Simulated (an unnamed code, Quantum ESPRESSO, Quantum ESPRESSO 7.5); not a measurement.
## 1T-PdS2, 1 layer: simulated STM images

Wanted: constant-height and constant-current maps of 1T-PdS2, 1 layer.

Main program and level: Quantum ESPRESSO 7.5; plane-wave DFT, PBE, GBRV ultrasoft pseudopotentials (geometry and cross-check by the unnamed code with PAW datasets; geometry under PBE).

## Step 1: The structure

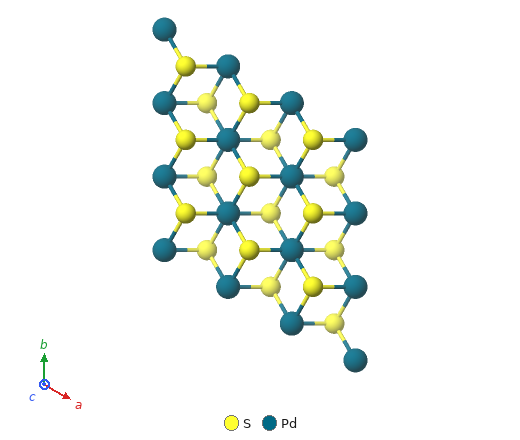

The cell as given, from above (sulfur yellow, palladium blue). 3×3×1 cells are drawn. Some periodic images of atoms are drawn too.

The cell holds 3 atoms: 2 S and 1 Pd. Its edges and angles: a = 3.550 Å, b = 3.550 Å, c = 18.178 Å, α = 90.0°, β = 90.0°, γ = 120.0°. It derives from PdS2. Vacuum lies along c.

## Step 2: Relaxation with the unnamed code

A relaxation in the unnamed code fixes the structure of this slab for the runs on it.

Input file input.yaml:

```yaml
crystal:
  lattice:
    - [3.55, 0.0, 0.0]
    - [-1.775, 3.0743901834, 0.0]
    - [0.0, 0.0, 18.1782632225]
  atoms:
    - { symbol: S, position: [0.6666666667, 0.3333333333, 0.4400860468] }
    - { symbol: Pd, position: [0.0, 0.0, 0.5] }
    - { symbol: S, position: [0.3333333333, 0.6666666667, 0.5599139532] }
kpoints:
  mp_grid: { grid: [12, 12, 1] }
hamiltonian:
  xc: pbe
scf:
  occupations: { method: fermi_dirac, width: 0.05 }
  convergence: { dr2_threshold: 1.0e-08 }
relax:
  f_tol: 0.02
output:
  write_potential: true
  write_density: true
  volumetric_format: npy
```

The run is started by

```
$ dft run input.yaml --threads 2 --pin off --max-ram 4096MiB --backend cpu --events-out ev --progress --plain --runs-dir out
```

Numbers of over 12 decimals in the logs are rounded to 6 here.

Output:

```text
Engine: dft, aarch64-unknown-linux-gnu
Pseudopotentials: kind: paw
Pseudopotential: S, paw, valence charge 6, recommended cutoff 420 eV (normal), S.paw
Pseudopotential: Pd, paw, valence charge 18, recommended cutoff 420 eV (normal), Pd.paw
Functional definition: PBE
  parameter kappa = 0.804
  parameter beta = 0.066725
  exchange = pbe_x(kappa = kappa, mu = beta*pi^2/3)
  correlation = pbe_c(beta = beta)
Crystal: 3 atoms, lattice volume = 198.399 Å³
Basis set: ecut = 420 eV, 3835 PW (Γ), exchange–correlation on 48×48×250 points (8 copies of the dense FFT grid, shifted against one another)
Bands: 19, of which v1, the nominal top of the filled ones, is band 15 counted from 1 (14 counted from 0)
Symmetry: 12 space group operations
Space group: P-3m1 (ITA 164), of the structure as read, at distance tolerance 5.8e-5 Å
k-points: 19 of 144
Non-local potential: S, projectors of the file, l = 0: 2, l = 1: 2, l = 2: 2
Non-local potential: Pd, projectors of the file, l = 0: 2, l = 1: 2, l = 2: 2, l = 3: 1
PAW form: soft (Blöchl's): semilocal exchange-correlation on the pseudo side does not see the compensation charge
PAW one-centre angular grid: S, 110 points (default); XC on 64 Gauss nodes
PAW one-centre angular grid: Pd, 590 points (default); XC on 64 Gauss nodes
Initial density: superposition of atomic densities (neutral atoms: chi_scale 0, normalization atom), corrected by the library's trained network
Initial wavefunctions: pseudopotential atomic-orbital guess
Functional: x = pbe(κ = 0.804, μ = 0.219515), c = pbe(β = 0.066725)
SCF iter   1: F=—  HF=-8777.250092 eV  |F-HF|=—  |Δ(HF+E_count)|=         —  Δρ=2.59e-3  dr2=9.99e-3  ethr=1.77e-3  ⟨swp⟩=8.7  Hψ=2400  notcnv=0
preconditioner: auto → none  [insulator: Δε(μ)=1.081 eV  Ē_g=9.474 eV  σ=0.050 eV  W_gap=1.00  n_scr=10 (ndim 8)  ℏωp=12.4 eV  f_vac=0.692  D(μ)=0.00/eV (n_scr^D=0)  ε∞_Penn≈2.7]
SCF iter   2: F=—  HF=-8777.247280 eV  |F-HF|=—  |Δ(HF+E_count)|=   2.81e-3  Δρ=1.46e-3  dr2=3.86e-3  ethr=3.33e-5  ⟨swp⟩=2.3  Hψ=845  notcnv=0
SCF iter   3: F=—  HF=-8777.248305 eV  |F-HF|=—  |Δ(HF+E_count)|=   1.03e-3  Δρ=1.65e-3  dr2=8.14e-3  ethr=1.29e-5  ⟨swp⟩=2.0  Hψ=694  notcnv=0
SCF iter   4: F=—  HF=-8777.247028 eV  |F-HF|=—  |Δ(HF+E_count)|=   1.28e-3  Δρ=1.94e-4  dr2=9.82e-5  ethr=1.29e-5  ⟨swp⟩=2.0  Hψ=531  notcnv=0
SCF iter   5: F=—  HF=-8777.247108 eV  |F-HF|=—  |Δ(HF+E_count)|=   8.02e-5  Δρ=6.00e-5  dr2=4.70e-6  ethr=3.27e-7  ⟨swp⟩=2.0  Hψ=542  notcnv=0
SCF iter   6: F=—  HF=-8777.247100 eV  |F-HF|=—  |Δ(HF+E_count)|=   8.19e-6  Δρ=2.00e-5  dr2=1.52e-6  ethr=1.57e-8  ⟨swp⟩=2.2  Hψ=578  notcnv=0
SCF iter   7: F=—  HF=-8777.247100 eV  |F-HF|=—  |Δ(HF+E_count)|=   2.81e-7  Δρ=4.22e-6  dr2=4.82e-8  ethr=5.07e-9  ⟨swp⟩=2.1  Hψ=530  notcnv=0
SCF iter   8: F=-8777.247100 eV  HF=-8777.247100 eV  |F-HF|=4.03e-9  |Δ(HF+E_count)|=   1.32e-8  Δρ=1.32e-6  dr2=6.68e-9  ethr=3.33e-11  ⟨swp⟩=10.1  Hψ=2611  notcnv=0
SCF 1 converged in 8 iterations: F = -8777.247100 eV  dr2 = 6.68e-9
  greatest PAW one-centre occupation: 0.999 electrons in one spin orbital (limit 2), on the Pd atom at site 1 (counted from 0), in its partial waves of l = 0
relax step   1: F+E_penalty+E_count = -8777.24709982 eV  Δ(F+E_penalty+E_count) = +0.000e0 eV  max|allowed force component| = 1.781e0 eV/Å  Δτ_max = 0.0000 Å  (8 SCF iters, accepted)
Initial density: handed on by an earlier stage of this run
Initial wavefunctions: those handed on with the density
iter 1 solved again at ethr=1.02e-4 eV; its pass at ethr=3.10e-3 eV (dr2=3.07e-2 eV) is discarded
SCF iter   1: F=—  HF=-8777.516300 eV  |F-HF|=—  |Δ(HF+E_count)|=         —  Δρ=5.91e-3  dr2=3.37e-2  ethr=1.02e-4  ⟨swp⟩=2.0  Hψ=1938  notcnv=0
preconditioner: auto → none  [insulator: Δε(μ)=1.244 eV  Ē_g=8.998 eV  σ=0.050 eV  W_gap=1.00  n_scr=10 (ndim 8)  ℏωp=12.4 eV  f_vac=0.675  D(μ)=0.00/eV (n_scr^D=0)  ε∞_Penn≈2.9]
SCF iter   2: F=—  HF=-8777.516099 eV  |F-HF|=—  |Δ(HF+E_count)|=   2.01e-4  Δρ=4.40e-3  dr2=4.23e-2  ethr=1.02e-4  ⟨swp⟩=2.3  Hψ=631  notcnv=0
SCF iter   3: F=—  HF=-8777.513755 eV  |F-HF|=—  |Δ(HF+E_count)|=   2.34e-3  Δρ=3.09e-3  dr2=2.37e-2  ethr=1.02e-4  ⟨swp⟩=2.6  Hψ=626  notcnv=0
SCF iter   4: F=—  HF=-8777.510478 eV  |F-HF|=—  |Δ(HF+E_count)|=   3.28e-3  Δρ=1.04e-3  dr2=2.17e-3  ethr=7.91e-5  ⟨swp⟩=1.6  Hψ=499  notcnv=0
SCF iter   5: F=—  HF=-8777.510238 eV  |F-HF|=—  |Δ(HF+E_count)|=   2.40e-4  Δρ=1.59e-4  dr2=4.29e-5  ethr=7.22e-6  ⟨swp⟩=2.5  Hψ=525  notcnv=0
SCF iter   6: F=—  HF=-8777.510296 eV  |F-HF|=—  |Δ(HF+E_count)|=   5.77e-5  Δρ=3.10e-5  dr2=9.21e-7  ethr=1.43e-7  ⟨swp⟩=2.2  Hψ=570  notcnv=0
SCF iter   7: F=—  HF=-8777.510275 eV  |F-HF|=—  |Δ(HF+E_count)|=   2.08e-5  Δρ=8.19e-6  dr2=1.23e-7  ethr=3.07e-9  ⟨swp⟩=2.1  Hψ=625  notcnv=0
SCF iter   8: F=-8777.510275 eV  HF=-8777.510275 eV  |F-HF|=5.24e-10  |Δ(HF+E_count)|=   2.81e-9  Δρ=1.80e-6  dr2=2.07e-9  ethr=3.33e-11  ⟨swp⟩=7.9  Hψ=2656  notcnv=0
SCF 2 converged in 8 iterations: F = -8777.510275 eV  dr2 = 2.07e-9
relax step   2: F+E_penalty+E_count = -8777.51027482 eV  Δ(F+E_penalty+E_count) = -2.632e-1 eV  max|allowed force component| = 8.445e-2 eV/Å  Δτ_max = 0.1449 Å  (8 SCF iters, accepted)
SCF iter   1: F=—  HF=-8777.510941 eV  |F-HF|=—  |Δ(HF+E_count)|=         —  Δρ=3.24e-4  dr2=1.11e-4  ethr=3.48e-6  ⟨swp⟩=3.7  Hψ=1115  notcnv=0
preconditioner: auto → none  [insulator: Δε(μ)=1.250 eV  Ē_g=8.966 eV  σ=0.050 eV  W_gap=1.00  n_scr=10 (ndim 8)  ℏωp=12.4 eV  f_vac=0.676  D(μ)=0.00/eV (n_scr^D=0)  ε∞_Penn≈2.9]
SCF iter   2: F=—  HF=-8777.510948 eV  |F-HF|=—  |Δ(HF+E_count)|=   6.36e-6  Δρ=2.58e-4  dr2=1.63e-4  ethr=3.71e-7  ⟨swp⟩=2.6  Hψ=752  notcnv=0
SCF iter   3: F=—  HF=-8777.510932 eV  |F-HF|=—  |Δ(HF+E_count)|=   1.56e-5  Δρ=1.63e-4  dr2=5.89e-5  ethr=3.71e-7  ⟨swp⟩=2.2  Hψ=542  notcnv=0
SCF iter   4: F=—  HF=-8777.510981 eV  |F-HF|=—  |Δ(HF+E_count)|=   4.89e-5  Δρ=7.17e-5  dr2=1.01e-5  ethr=1.96e-7  ⟨swp⟩=1.0  Hψ=361  notcnv=0
SCF iter   5: F=—  HF=-8777.510969 eV  |F-HF|=—  |Δ(HF+E_count)|=   1.16e-5  Δρ=1.44e-5  dr2=3.95e-7  ethr=3.37e-8  ⟨swp⟩=2.2  Hψ=544  notcnv=0
SCF iter   6: F=—  HF=-8777.510951 eV  |F-HF|=—  |Δ(HF+E_count)|=   1.82e-5  Δρ=2.66e-6  dr2=9.29e-9  ethr=3.33e-11  ⟨swp⟩=8.3  Hψ=2756  notcnv=0
SCF iter   7: F=-8777.510951 eV  HF=-8777.510951 eV  |F-HF|=3.78e-10  |Δ(HF+E_count)|=  8.93e-10  Δρ=4.91e-7  dr2=4.96e-10  ethr=3.10e-11  ⟨swp⟩=6.4  Hψ=2231  notcnv=0
SCF 3 converged in 7 iterations: F = -8777.510951 eV  dr2 = 4.96e-10
relax step   3: F+E_penalty+E_count = -8777.51095133 eV  Δ(F+E_penalty+E_count) = -6.765e-4 eV  max|allowed force component| = 4.274e-4 eV/Å  Δτ_max = 0.0081 Å  (7 SCF iters, accepted)
NSCF: frozen V_eff on 19 k-points
the band table was solved once a step of the walk had ended and its energy, with any forces and stress, was formed, with the checks that follow a solve (2219 applications of the Hamiltonian). They found nothing against the state; the energy, forces and stress were not computed again (output.eigenvalues in the input reference)
SCF converged after 7 iterations
Free energy (F): -8777.510951 eV
Harris-Foulkes:  -8777.510951 eV  (|F-HF|=3.78e-10)
Internal energy: -8777.510950 eV  (E = F + TS)
E sigma→0 (E₀):  -8777.510951 eV
Entropy (-TS):   -0.000001 eV (-0.000 meV/atom)
Fermi energy:    -1.443063 eV
--- Per-component energies (eV) ---
  E_band       = -636.061223
  E_kinetic    = 722.180541
  E_local      = -18060.332794  (includes V_loc(G=0)·N_el)
  E_nonlocal   = 272.200885
  E_hartree    = 8575.446473
  E_xc         = -361.539893
  E_vxc        = -384.712489  (∫ρ·V_xc dr)
  E_paw        = -4948.799890  (= ΣΔE_a)
  E_vpaw       = -336.288266  (= ΣTr[D̂ρ^β])
  E_aug_tail   = 0.000211  (compensation charges beyond the density's cutoff)
  E_ewald      = 5023.333516
  E_smearing   = -0.000001  (= −TS)
  E_closure    = 0.000000  (closes the sum)
  Σ components = -8777.510951   (vs F -8777.510951, Δ=0.00e0)
--- Forces (eV/Å), atoms counted from 1 ---
  atom   1  S      0.00000000    -0.00000000     0.00042741
  atom   2  Pd     0.00000000     0.00000000     0.00000000
  atom   3  S     -0.00000000     0.00000000    -0.00042741
  max |Σ_I F_I| component: 2.31e-18 eV/Å
--- Band table (eV; the first three rows and the last of 19) ---
  k-point 0: bands = [... 11 lower, -2.9900, -2.6161, -2.0915, -2.0915, 0.4781, 0.4781, 3.5277, 3.8684]
  k-point 1: bands = [... 11 lower, -3.1705, -2.4960, -2.1696, -2.0987, 0.1201, 0.3916, 3.6860, 3.9917]
  k-point 2: bands = [... 11 lower, -3.5812, -2.3696, -2.2261, -2.1885, -0.5740, 0.2311, 4.0733, 4.2932]
  k-point 18: bands = [... 11 lower, -4.6541, -4.1219, -3.1164, -3.1164, -0.5022, -0.5022, 5.6992, 6.9271]
--- Relaxed structure (3 steps of the walk, 3 accepted, 0 SCFs on fresh bases) ---
  F+E_penalty+E_count = -8777.51095133 eV   max|allowed force component| = 4.274e-4 eV/Å
  atoms:
    - { symbol: S, position: [0.666667, 0.333333, 0.431670] }
    - { symbol: Pd, position: [0, 0, 0.5] }
    - { symbol: S, position: [0.333333, 0.666667, 0.568330] }
```

Wall time 5.1 s (2 threads of Arm Neoverse V2, shared host); peak memory 0.43 GiB; 9.8 s of CPU time.

The steps of the relaxation:

```
step  energy less that of the first step (eV)  largest force component (eV/Å)
   1                                   0.0000                          1.7808
   2                                  -0.2632                          0.0844
   3                                  -0.2639                          0.0004
```

Forces are held to the 12 operations that the run works with; a distortion that breaks them can't arise in this run.

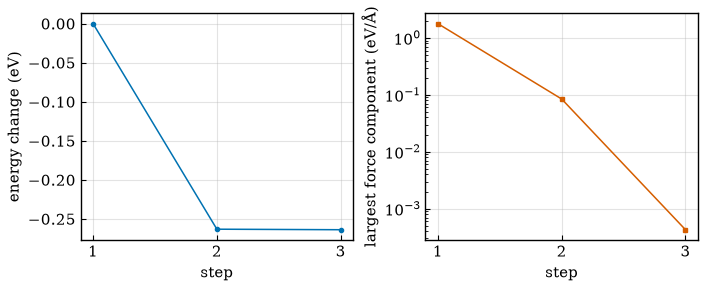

Energy and largest force along the relaxation.

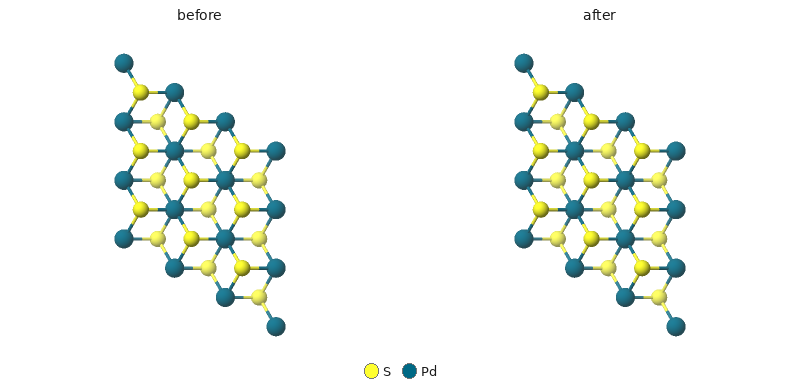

Before and after, at one scale.

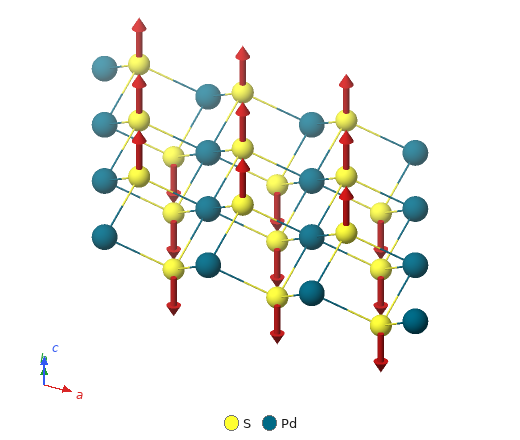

Displacements in the relaxation, exaggerated; the longest in the cell stands for 0.15 Å. 3×3×1 cells are drawn. Some periodic images of atoms are drawn too.

The atoms that moved most (Å):

```
atom     dx     dy      dz  length
  S3  0.000  0.000   0.153   0.153
  S1  0.000  0.000  -0.153   0.153
```

The relaxed structure:

```xyz
3
Lattice="3.5500 0.0000 0.0000 -1.7750 3.0744 0.0000 0.0000 0.0000 18.1783" Properties=species:S:1:pos:R:3
S     1.7750    1.0248    7.8470
Pd    0.0000    0.0000    9.0891
S     0.0000    2.0496   10.3312
```

The relaxation lowers the energy by 88 meV an atom.

Numbers from this step:

- free energy: -8777.5110 eV
- Fermi energy: -1.443 eV
- gap by band count: 1.252 eV
- symmetry operations: 12

(Part 1 of 4 ends here.)

[Logs are printed without paths, hosts, clocks, repeated set-up lines and the standing remarks that a program may print on its own settings, such as how far it seeks lower states.]

[Hosts, paths, dates, database ids (printed as entryN), source tags and the programs' standing remarks are cut or masked in the printed files.]

[Maps of the electrostatic potential energy from the unnamed code leave out the sawtooth potential of an applied field or a dipole correction, so their vacuum need not be flat; planar profiles and work functions include it.]
